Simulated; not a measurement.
## Run report: TiH$_{5}$ClO$_{3}$, molecular dynamics (part 1 of 4)

The run: molecular dynamics of TiH$_{5}$ClO$_{3}$. Method and program: RKS B3LYP-D4/def2-SVP.

It belongs to a series of runs on one base structure; here: dynamics from the highest image of the converged band. Figures and captions count atoms from 1; the log counts them from 0 in places.

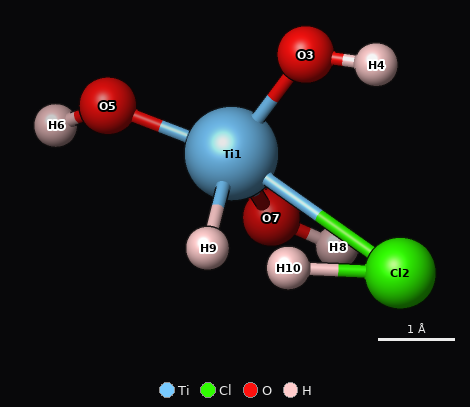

Fig. 1: The starting structure (ball-and-stick view, seen at a tilt; atoms are numbered from 1 in the order of the input). Sticks mark near contacts. Bond lengths as drawn: Cl–H 1.50 Å, Cl–Ti 2.96 Å, H–O 0.97 Å, H–Ti 1.80 Å and O–Ti 1.77 to 1.78 Å.

**The input**
```yaml
crystal:
  periodic: [false, false, false]
  atoms:
    - { symbol: Ti, position_ang: [-0.068217, 0.295347, -0.254757] }
    - { symbol: Cl, position_ang: [1.325612, -0.535069, 2.21645] }
    - { symbol: O, position_ang: [1.506189, -0.179167, -0.933768] }
    - { symbol: H, position_ang: [2.128661, -0.732139, -0.436287] }
    - { symbol: O, position_ang: [-0.884329, 1.317368, -1.447957] }
    - { symbol: H, position_ang: [-1.82273, 1.490074, -1.602156] }
    - { symbol: O, position_ang: [-1.216426, -0.930588, 0.323639] }
    - { symbol: H, position_ang: [-1.023318, -1.6615, 0.928143] }
    - { symbol: H, position_ang: [0.188909, 1.475484, 1.085211] }
    - { symbol: H, position_ang: [0.704051, 0.72319, 1.700884] }
basis:
  gaussian: { orbitals: def2-SVP }
hamiltonian:
  xc: b3lyp
  dispersion: d4
md:
  timestep: 0.5
  n_steps: 200
  ensemble: nve
  temperature: 300.0
  initial_velocities: maxwell_boltzmann
  seed: 8995
```

Command:
```bash
dft run input.yaml --threads 4 --pin off --max-ram 5120MiB --backend cpu --events-out ev --progress --plain --runs-dir out
```

**Log**
```
Engine: dft, aarch64-unknown-linux-gnu
Functional definition: B3LYP
  parameter a0 = 0.2
  parameter ax = 0.72
  parameter ac = 0.81
  exchange = (1 - a0 - ax)*slater_x + ax*b88_x + a0*exact_x
  correlation = (1 - ac)*vwn_rpa_c + ac*lyp_c
1275 factors; integrals over basis functions are off by at most 2.6e-4 eV
mean field evaluation 1: about -41836.8708 eV, gradient 9.6e1 eV
mean field evaluation 2: about -41452.5580 eV, gradient 4.5e2 eV
mean field evaluation 4: about -41850.7667 eV, gradient 3.7e1 eV
mean field evaluation 8: about -41853.7278 eV, gradient 2.0e-1 eV
mean field evaluation 16: about -41853.7558 eV, gradient 6.1e-4 eV
mean field -41853.75584422 eV, -1538.0971577805 hartree, gradient 4.0e-5 eV, S^2 0.000000; 0 other end points of the search recorded, 0 dependent functions left out
the calculation of the forces begins
reference -41853.75619066 eV, -1538.0971705119 hartree; 34, 34 occupied and 82, 82 virtual orbitals, 1275 factors
md step     0: t =     0.00 fs  T =   300.0 K  F+E_penalty+E_count = -41854.13531268 eV  E_kin = 0.310224 eV  conserved = -41853.82508869 eV  (32 SCF iters)
these checks for a lower state are left out or cut short: starts, cluster_reference, orbital_swaps, neighbouring_geometries, increment
1275 factors; integrals over basis functions are off by at most 2.7e-4 eV
mean field -41853.75366837 eV, -1538.0970778194 hartree, gradient 1.3e-5 eV, S^2 0.000000; 0 other end points of the search recorded, 0 dependent functions left out
the calculation of the forces begins
reference -41853.75401520 eV, -1538.0970905653 hartree; 34, 34 occupied and 82, 82 virtual orbitals, 1275 factors
md step     1: t =     0.50 fs  T =   297.5 K  F+E_penalty+E_count = -41854.13262466 eV  E_kin = 0.307617 eV  conserved = -41853.82500744 eV  (35 SCF iters, 3 dispersion substeps)
[... from here on the SCF iterations and repeated set-up lines of each step are left out, up to the last step ...]
md step     2: t =     1.00 fs  T =   290.9 K  F+E_penalty+E_count = -41854.12566136 eV  E_kin = 0.300797 eV  conserved = -41853.82486400 eV  (35 SCF iters, 3 dispersion substeps)
md step     3: t =     1.50 fs  T =   282.3 K  F+E_penalty+E_count = -41854.11659711 eV  E_kin = 0.291869 eV  conserved = -41853.82472802 eV  (35 SCF iters, 3 dispersion substeps)
md step     4: t =     2.00 fs  T =   273.6 K  F+E_penalty+E_count = -41854.10756451 eV  E_kin = 0.282912 eV  conserved = -41853.82465249 eV  (35 SCF iters, 3 dispersion substeps)
md step     5: t =     2.50 fs  T =   266.1 K  F+E_penalty+E_count = -41854.09978900 eV  E_kin = 0.275127 eV  conserved = -41853.82466210 eV  (35 SCF iters, 3 dispersion substeps)
md step     6: t =     3.00 fs  T =   259.6 K  F+E_penalty+E_count = -41854.09318573 eV  E_kin = 0.268437 eV  conserved = -41853.82474854 eV  (35 SCF iters, 3 dispersion substeps)
md step     7: t =     3.50 fs  T =   253.0 K  F+E_penalty+E_count = -41854.08648693 eV  E_kin = 0.261613 eV  conserved = -41853.82487403 eV  (35 SCF iters, 3 dispersion substeps)
md step     8: t =     4.00 fs  T =   244.5 K  F+E_penalty+E_count = -41854.07782703 eV  E_kin = 0.252843 eV  conserved = -41853.82498383 eV  (35 SCF iters, 3 dispersion substeps)
md step     9: t =     4.50 fs  T =   232.7 K  F+E_penalty+E_count = -41854.06561150 eV  E_kin = 0.240591 eV  conserved = -41853.82502058 eV  (35 SCF iters, 3 dispersion substeps)
md step    10: t =     5.00 fs  T =   217.1 K  F+E_penalty+E_count = -41854.04940309 eV  E_kin = 0.224454 eV  conserved = -41853.82494903 eV  (35 SCF iters, 3 dispersion substeps)
md step    11: t =     5.50 fs  T =   198.9 K  F+E_penalty+E_count = -41854.03042518 eV  E_kin = 0.205639 eV  conserved = -41853.82478597 eV  (35 SCF iters, 3 dispersion substeps)
md step    12: t =     6.00 fs  T =   180.5 K  F+E_penalty+E_count = -41854.01126309 eV  E_kin = 0.186656 eV  conserved = -41853.82460711 eV  (35 SCF iters, 3 dispersion substeps)
md step    13: t =     6.50 fs  T =   164.6 K  F+E_penalty+E_count = -41853.99468241 eV  E_kin = 0.170170 eV  conserved = -41853.82451227 eV  (35 SCF iters, 3 dispersion substeps)
md step    14: t =     7.00 fs  T =   152.4 K  F+E_penalty+E_count = -41853.98212151 eV  E_kin = 0.157564 eV  conserved = -41853.82455734 eV  (35 SCF iters, 3 dispersion substeps)
md step    15: t =     7.50 fs  T =   143.3 K  F+E_penalty+E_count = -41853.97286562 eV  E_kin = 0.148157 eV  conserved = -41853.82470884 eV  (35 SCF iters, 3 dispersion substeps)
md step    16: t =     8.00 fs  T =   135.1 K  F+E_penalty+E_count = -41853.96455615 eV  E_kin = 0.139688 eV  conserved = -41853.82486768 eV  (36 SCF iters, 3 dispersion substeps)
md step    17: t =     8.50 fs  T =   125.5 K  F+E_penalty+E_count = -41853.95469363 eV  E_kin = 0.129755 eV  conserved = -41853.82493889 eV  (36 SCF iters, 3 dispersion substeps)
md step    18: t =     9.00 fs  T =   113.3 K  F+E_penalty+E_count = -41853.94209546 eV  E_kin = 0.117207 eV  conserved = -41853.82488869 eV  (34 SCF iters, 3 dispersion substeps)
md step    19: t =     9.50 fs  T =    99.3 K  F+E_penalty+E_count = -41853.92745134 eV  E_kin = 0.102701 eV  conserved = -41853.82475006 eV  (36 SCF iters, 3 dispersion substeps)
md step    20: t =    10.00 fs  T =    85.4 K  F+E_penalty+E_count = -41853.91285087 eV  E_kin = 0.088260 eV  conserved = -41853.82459105 eV  (36 SCF iters, 3 dispersion substeps)
md step    21: t =    10.50 fs  T =    73.7 K  F+E_penalty+E_count = -41853.90073559 eV  E_kin = 0.076256 eV  conserved = -41853.82447957 eV  (29 SCF iters, 3 dispersion substeps)
md step    22: t =    11.00 fs  T =    66.1 K  F+E_penalty+E_count = -41853.89284629 eV  E_kin = 0.068392 eV  conserved = -41853.82445455 eV  (29 SCF iters, 3 dispersion substeps)
md step    23: t =    11.50 fs  T =    62.9 K  F+E_penalty+E_count = -41853.88958425 eV  E_kin = 0.065064 eV  conserved = -41853.82452021 eV  (29 SCF iters, 3 dispersion substeps)
md step    24: t =    12.00 fs  T =    63.1 K  F+E_penalty+E_count = -41853.88993215 eV  E_kin = 0.065284 eV  conserved = -41853.82464791 eV  (29 SCF iters, 3 dispersion substeps)
md step    25: t =    12.50 fs  T =    64.9 K  F+E_penalty+E_count = -41853.89190741 eV  E_kin = 0.067122 eV  conserved = -41853.82478542 eV  (29 SCF iters, 3 dispersion substeps)
md step    26: t =    13.00 fs  T =    66.3 K  F+E_penalty+E_count = -41853.89339803 eV  E_kin = 0.068527 eV  conserved = -41853.82487081 eV  (37 SCF iters, 3 dispersion substeps)
md step    27: t =    13.50 fs  T =    66.0 K  F+E_penalty+E_count = -41853.89313622 eV  E_kin = 0.068281 eV  conserved = -41853.82485534 eV  (37 SCF iters, 3 dispersion substeps)
md step    28: t =    14.00 fs  T =    64.5 K  F+E_penalty+E_count = -41853.89143663 eV  E_kin = 0.066704 eV  conserved = -41853.82473274 eV  (37 SCF iters, 3 dispersion substeps)
md step    29: t =    14.50 fs  T =    63.5 K  F+E_penalty+E_count = -41853.89025037 eV  E_kin = 0.065691 eV  conserved = -41853.82455926 eV  (30 SCF iters, 3 dispersion substeps)
md step    30: t =    15.00 fs  T =    65.6 K  F+E_penalty+E_count = -41853.89226872 eV  E_kin = 0.067833 eV  conserved = -41853.82443549 eV  (29 SCF iters, 3 dispersion substeps)
md step    31: t =    15.50 fs  T =    72.5 K  F+E_penalty+E_count = -41853.89938548 eV  E_kin = 0.074941 eV  conserved = -41853.82444449 eV  (28 SCF iters, 3 dispersion substeps)
md step    32: t =    16.00 fs  T =    84.0 K  F+E_penalty+E_count = -41853.91145090 eV  E_kin = 0.086861 eV  conserved = -41853.82458948 eV  (29 SCF iters, 3 dispersion substeps)
md step    33: t =    16.50 fs  T =    98.1 K  F+E_penalty+E_count = -41853.92623636 eV  E_kin = 0.101450 eV  conserved = -41853.82478637 eV  (30 SCF iters, 3 dispersion substeps)
md step    34: t =    17.00 fs  T =   111.9 K  F+E_penalty+E_count = -41853.94068693 eV  E_kin = 0.115760 eV  conserved = -41853.82492714 eV  (37 SCF iters, 3 dispersion substeps)
md step    35: t =    17.50 fs  T =   123.4 K  F+E_penalty+E_count = -41853.95256609 eV  E_kin = 0.127617 eV  conserved = -41853.82494900 eV  (37 SCF iters, 3 dispersion substeps)
md step    36: t =    18.00 fs  T =   132.1 K  F+E_penalty+E_count = -41853.96144598 eV  E_kin = 0.136585 eV  conserved = -41853.82486102 eV  (37 SCF iters, 3 dispersion substeps)
md step    37: t =    18.50 fs  T =   139.1 K  F+E_penalty+E_count = -41853.96860863 eV  E_kin = 0.143885 eV  conserved = -41853.82472386 eV  (37 SCF iters, 3 dispersion substeps)
md step    38: t =    19.00 fs  T =   146.5 K  F+E_penalty+E_count = -41853.97613759 eV  E_kin = 0.151528 eV  conserved = -41853.82460982 eV  (37 SCF iters, 3 dispersion substeps)
md step    39: t =    19.50 fs  T =   155.9 K  F+E_penalty+E_count = -41853.98579422 eV  E_kin = 0.161223 eV  conserved = -41853.82457134 eV  (33 SCF iters, 3 dispersion substeps)
md step    40: t =    20.00 fs  T =   167.8 K  F+E_penalty+E_count = -41853.99818466 eV  E_kin = 0.173559 eV  conserved = -41853.82462566 eV  (36 SCF iters, 3 dispersion substeps)
md step    41: t =    20.50 fs  T =   181.5 K  F+E_penalty+E_count = -41854.01247720 eV  E_kin = 0.187723 eV  conserved = -41853.82475376 eV  (36 SCF iters, 3 dispersion substeps)
md step    42: t =    21.00 fs  T =   195.1 K  F+E_penalty+E_count = -41854.02670051 eV  E_kin = 0.201793 eV  conserved = -41853.82490792 eV  (36 SCF iters, 3 dispersion substeps)
md step    43: t =    21.50 fs  T =   206.4 K  F+E_penalty+E_count = -41854.03850307 eV  E_kin = 0.213478 eV  conserved = -41853.82502513 eV  (36 SCF iters, 3 dispersion substeps)
md step    44: t =    22.00 fs  T =   213.8 K  F+E_penalty+E_count = -41854.04614846 eV  E_kin = 0.221101 eV  conserved = -41853.82504736 eV  (35 SCF iters, 3 dispersion substeps)
md step    45: t =    22.50 fs  T =   217.1 K  F+E_penalty+E_count = -41854.04940301 eV  E_kin = 0.224452 eV  conserved = -41853.82495094 eV  (36 SCF iters, 3 dispersion substeps)
md step    46: t =    23.00 fs  T =   217.7 K  F+E_penalty+E_count = -41854.04985807 eV  E_kin = 0.225085 eV  conserved = -41853.82477332 eV  (36 SCF iters, 3 dispersion substeps)
md step    47: t =    23.50 fs  T =   218.3 K  F+E_penalty+E_count = -41854.05030679 eV  E_kin = 0.225697 eV  conserved = -41853.82460980 eV  (36 SCF iters, 3 dispersion substeps)
md step    48: t =    24.00 fs  T =   221.2 K  F+E_penalty+E_count = -41854.05326921 eV  E_kin = 0.228708 eV  conserved = -41853.82456160 eV  (36 SCF iters, 3 dispersion substeps)
md step    49: t =    24.50 fs  T =   227.1 K  F+E_penalty+E_count = -41854.05946670 eV  E_kin = 0.234804 eV  conserved = -41853.82466275 eV  (36 SCF iters, 3 dispersion substeps)
md step    50: t =    25.00 fs  T =   234.5 K  F+E_penalty+E_count = -41854.06731974 eV  E_kin = 0.242470 eV  conserved = -41853.82485019 eV  (36 SCF iters, 3 dispersion substeps)
md step    51: t =    25.50 fs  T =   240.7 K  F+E_penalty+E_count = -41854.07389316 eV  E_kin = 0.248882 eV  conserved = -41853.82501099 eV  (36 SCF iters, 3 dispersion substeps)
md step    52: t =    26.00 fs  T =   243.3 K  F+E_penalty+E_count = -41854.07661453 eV  E_kin = 0.251555 eV  conserved = -41853.82505960 eV  (36 SCF iters, 3 dispersion substeps)
md step    53: t =    26.50 fs  T =   241.4 K  F+E_penalty+E_count = -41854.07460885 eV  E_kin = 0.249626 eV  conserved = -41853.82498274 eV  (35 SCF iters, 3 dispersion substeps)
md step    54: t =    27.00 fs  T =   236.1 K  F+E_penalty+E_count = -41854.06894443 eV  E_kin = 0.244113 eV  conserved = -41853.82483183 eV  (36 SCF iters, 3 dispersion substeps)
md step    55: t =    27.50 fs  T =   229.4 K  F+E_penalty+E_count = -41854.06187998 eV  E_kin = 0.237197 eV  conserved = -41853.82468312 eV  (36 SCF iters, 3 dispersion substeps)
md step    56: t =    28.00 fs  T =   223.5 K  F+E_penalty+E_count = -41854.05569198 eV  E_kin = 0.231092 eV  conserved = -41853.82460022 eV  (36 SCF iters, 3 dispersion substeps)
md step    57: t =    28.50 fs  T =   219.6 K  F+E_penalty+E_count = -41854.05167385 eV  E_kin = 0.227062 eV  conserved = -41853.82461221 eV  (36 SCF iters, 3 dispersion substeps)
md step    58: t =    29.00 fs  T =   217.5 K  F+E_penalty+E_count = -41854.04966513 eV  E_kin = 0.224956 eV  conserved = -41853.82470878 eV  (32 SCF iters, 3 dispersion substeps)
md step    59: t =    29.50 fs  T =   216.0 K  F+E_penalty+E_count = -41854.04820265 eV  E_kin = 0.223355 eV  conserved = -41853.82484718 eV  (36 SCF iters, 3 dispersion substeps)
md step    60: t =    30.00 fs  T =   213.0 K  F+E_penalty+E_count = -41854.04519504 eV  E_kin = 0.220230 eV  conserved = -41853.82496508 eV  (36 SCF iters, 3 dispersion substeps)
md step    61: t =    30.50 fs  T =   206.9 K  F+E_penalty+E_count = -41854.03890529 eV  E_kin = 0.213905 eV  conserved = -41853.82499994 eV  (36 SCF iters, 3 dispersion substeps)
md step    62: t =    31.00 fs  T =   197.3 K  F+E_penalty+E_count = -41854.02891475 eV  E_kin = 0.203998 eV  conserved = -41853.82491684 eV  (36 SCF iters, 3 dispersion substeps)
md step    63: t =    31.50 fs  T =   185.6 K  F+E_penalty+E_count = -41854.01662409 eV  E_kin = 0.191886 eV  conserved = -41853.82473837 eV  (36 SCF iters, 3 dispersion substeps)
md step    64: t =    32.00 fs  T =   174.4 K  F+E_penalty+E_count = -41854.00485808 eV  E_kin = 0.180309 eV  conserved = -41853.82454930 eV  (36 SCF iters, 3 dispersion substeps)
md step    65: t =    32.50 fs  T =   166.4 K  F+E_penalty+E_count = -41853.99653266 eV  E_kin = 0.172074 eV  conserved = -41853.82445857 eV  (36 SCF iters, 3 dispersion substeps)
md step    66: t =    33.00 fs  T =   163.0 K  F+E_penalty+E_count = -41853.99302673 eV  E_kin = 0.168507 eV  conserved = -41853.82452012 eV  (36 SCF iters, 3 dispersion substeps)
md step    67: t =    33.50 fs  T =   163.1 K  F+E_penalty+E_count = -41853.99337523 eV  E_kin = 0.168684 eV  conserved = -41853.82469101 eV  (35 SCF iters, 3 dispersion substeps)
md step    68: t =    34.00 fs  T =   164.5 K  F+E_penalty+E_count = -41853.99491858 eV  E_kin = 0.170057 eV  conserved = -41853.82486157 eV  (35 SCF iters, 3 dispersion substeps)
md step    69: t =    34.50 fs  T =   164.4 K  F+E_penalty+E_count = -41853.99495954 eV  E_kin = 0.170026 eV  conserved = -41853.82493403 eV  (35 SCF iters, 3 dispersion substeps)
md step    70: t =    35.00 fs  T =   161.9 K  F+E_penalty+E_count = -41853.99226986 eV  E_kin = 0.167390 eV  conserved = -41853.82487992 eV  (35 SCF iters, 3 dispersion substeps)
md step    71: t =    35.50 fs  T =   157.5 K  F+E_penalty+E_count = -41853.98757179 eV  E_kin = 0.162831 eV  conserved = -41853.82474102 eV  (34 SCF iters, 3 dispersion substeps)
md step    72: t =    36.00 fs  T =   153.1 K  F+E_penalty+E_count = -41853.98293644 eV  E_kin = 0.158344 eV  conserved = -41853.82459267 eV  (35 SCF iters, 3 dispersion substeps)
md step    73: t =    36.50 fs  T =   151.0 K  F+E_penalty+E_count = -41853.98063431 eV  E_kin = 0.156131 eV  conserved = -41853.82450314 eV  (35 SCF iters, 3 dispersion substeps)
md step    74: t =    37.00 fs  T =   152.4 K  F+E_penalty+E_count = -41853.98207047 eV  E_kin = 0.157565 eV  conserved = -41853.82450587 eV  (35 SCF iters, 3 dispersion substeps)
md step    75: t =    37.50 fs  T =   157.3 K  F+E_penalty+E_count = -41853.98722276 eV  E_kin = 0.162626 eV  conserved = -41853.82459724 eV  (35 SCF iters, 3 dispersion substeps)
md step    76: t =    38.00 fs  T =   164.3 K  F+E_penalty+E_count = -41853.99468783 eV  E_kin = 0.169947 eV  conserved = -41853.82474101 eV  (34 SCF iters, 3 dispersion substeps)
md step    77: t =    38.50 fs  T =   171.5 K  F+E_penalty+E_count = -41854.00225222 eV  E_kin = 0.177371 eV  conserved = -41853.82488074 eV  (32 SCF iters, 3 dispersion substeps)
md step    78: t =    39.00 fs  T =   176.8 K  F+E_penalty+E_count = -41854.00778699 eV  E_kin = 0.182831 eV  conserved = -41853.82495596 eV  (35 SCF iters, 3 dispersion substeps)
md step    79: t =    39.50 fs  T =   179.2 K  F+E_penalty+E_count = -41854.01019193 eV  E_kin = 0.185267 eV  conserved = -41853.82492504 eV  (35 SCF iters, 3 dispersion substeps)
md step    80: t =    40.00 fs  T =   179.1 K  F+E_penalty+E_count = -41854.01001681 eV  E_kin = 0.185224 eV  conserved = -41853.82479313 eV  (35 SCF iters, 3 dispersion substeps)
md step    81: t =    40.50 fs  T =   178.6 K  F+E_penalty+E_count = -41854.00934510 eV  E_kin = 0.184721 eV  conserved = -41853.82462450 eV  (34 SCF iters, 3 dispersion substeps)
md step    82: t =    41.00 fs  T =   180.1 K  F+E_penalty+E_count = -41854.01077092 eV  E_kin = 0.186251 eV  conserved = -41853.82451983 eV  (35 SCF iters, 3 dispersion substeps)
md step    83: t =    41.50 fs  T =   185.0 K  F+E_penalty+E_count = -41854.01587694 eV  E_kin = 0.191327 eV  conserved = -41853.82454958 eV  (35 SCF iters, 3 dispersion substeps)
md step    84: t =    42.00 fs  T =   192.9 K  F+E_penalty+E_count = -41854.02418383 eV  E_kin = 0.199484 eV  conserved = -41853.82469978 eV  (34 SCF iters, 3 dispersion substeps)
md step    85: t =    42.50 fs  T =   201.6 K  F+E_penalty+E_count = -41854.03336957 eV  E_kin = 0.208490 eV  conserved = -41853.82487917 eV  (35 SCF iters, 3 dispersion substeps)
md step    86: t =    43.00 fs  T =   208.5 K  F+E_penalty+E_count = -41854.04064120 eV  E_kin = 0.215655 eV  conserved = -41853.82498602 eV  (35 SCF iters, 3 dispersion substeps)
md step    87: t =    43.50 fs  T =   212.1 K  F+E_penalty+E_count = -41854.04428409 eV  E_kin = 0.219311 eV  conserved = -41853.82497280 eV  (35 SCF iters, 3 dispersion substeps)
md step    88: t =    44.00 fs  T =   212.3 K  F+E_penalty+E_count = -41854.04441712 eV  E_kin = 0.219554 eV  conserved = -41853.82486359 eV  (35 SCF iters, 3 dispersion substeps)
md step    89: t =    44.50 fs  T =   210.8 K  F+E_penalty+E_count = -41854.04267158 eV  E_kin = 0.217948 eV  conserved = -41853.82472320 eV  (35 SCF iters, 3 dispersion substeps)
md step    90: t =    45.00 fs  T =   209.4 K  F+E_penalty+E_count = -41854.04120044 eV  E_kin = 0.216581 eV  conserved = -41853.82461929 eV  (36 SCF iters, 3 dispersion substeps)
md step    91: t =    45.50 fs  T =   209.9 K  F+E_penalty+E_count = -41854.04162512 eV  E_kin = 0.217032 eV  conserved = -41853.82459298 eV  (36 SCF iters, 3 dispersion substeps)
md step    92: t =    46.00 fs  T =   212.5 K  F+E_penalty+E_count = -41854.04437356 eV  E_kin = 0.219724 eV  conserved = -41853.82465000 eV  (36 SCF iters, 3 dispersion substeps)
md step    93: t =    46.50 fs  T =   216.4 K  F+E_penalty+E_count = -41854.04856642 eV  E_kin = 0.223800 eV  conserved = -41853.82476663 eV  (36 SCF iters, 3 dispersion substeps)
md step    94: t =    47.00 fs  T =   220.0 K  F+E_penalty+E_count = -41854.05238788 eV  E_kin = 0.227489 eV  conserved = -41853.82489898 eV  (36 SCF iters, 3 dispersion substeps)
md step    95: t =    47.50 fs  T =   221.3 K  F+E_penalty+E_count = -41854.05378818 eV  E_kin = 0.228794 eV  conserved = -41853.82499369 eV  (36 SCF iters, 3 dispersion substeps)
md step    96: t =    48.00 fs  T =   218.9 K  F+E_penalty+E_count = -41854.05132846 eV  E_kin = 0.226324 eV  conserved = -41853.82500436 eV  (32 SCF iters, 3 dispersion substeps)
md step    97: t =    48.50 fs  T =   212.7 K  F+E_penalty+E_count = -41854.04490195 eV  E_kin = 0.219990 eV  conserved = -41853.82491221 eV  (37 SCF iters, 3 dispersion substeps)
md step    98: t =    49.00 fs  T =   204.3 K  F+E_penalty+E_count = -41854.03598005 eV  E_kin = 0.211230 eV  conserved = -41853.82475007 eV  (37 SCF iters, 3 dispersion substeps)
```

The B3LYP-D4/def2-SVP dynamics run behind this (10 atoms in its input) took 8.4 min on 4 threads of Arm Neoverse V1, with a peak memory of 0.31 GiB. The host was shared, and the program was a development build.
